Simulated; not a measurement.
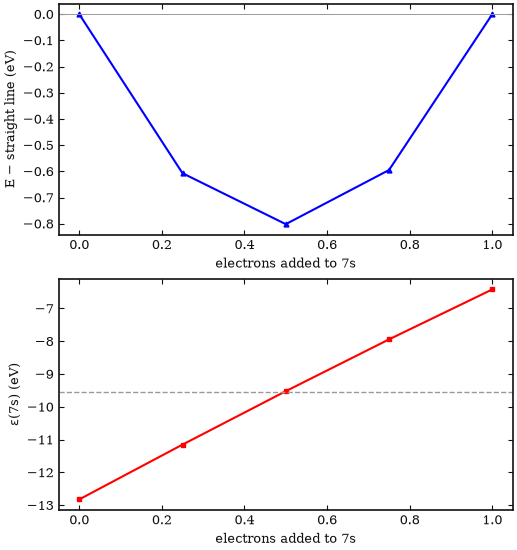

All numbers are computed, not measured: Dirac Kohn-Sham, PBEsol, spin-unpolarised, spherical densities, finite nucleus (the in-house radial solver). The occupation of the 7s shell is varied from Db⁺ ([Rn] 5f14 6d3 7s1 (open shells shared over both j by 2j + 1)) to Db ([Rn] 5f14 6d3 7s2 (open shells shared over both j by 2j + 1)), with spherical fractional occupations. The plot shows the total energy less the straight line between the end points, and the eigenvalue of 7s (the dashed line is minus the energy to take the whole electron out).

Describe the curve.

Answer. The curve is convex (below the straight line), with the largest deviation among the points computed, −0.80 eV, at 0.5. The end points differ by 9.56 eV, the energy to take the electron out. The eigenvalue, which is the slope of the energy (Janak's theorem), moves from −12.8 eV at 0 to −6.42 eV at 1; for a straight line it would stay constant, and a parabola would sag by an eighth of this change, scaled to a whole electron, 0.80 eV. Convexity is the delocalisation error: fractional charges are too low in energy. The shell lies under occupied ones, so the straight line is a guide here rather than an exact condition.

Cost: 5 timed runs behind this took 0.23 to 0.24 s of wall time each (median 0.24 s), on one thread (processor not recorded).
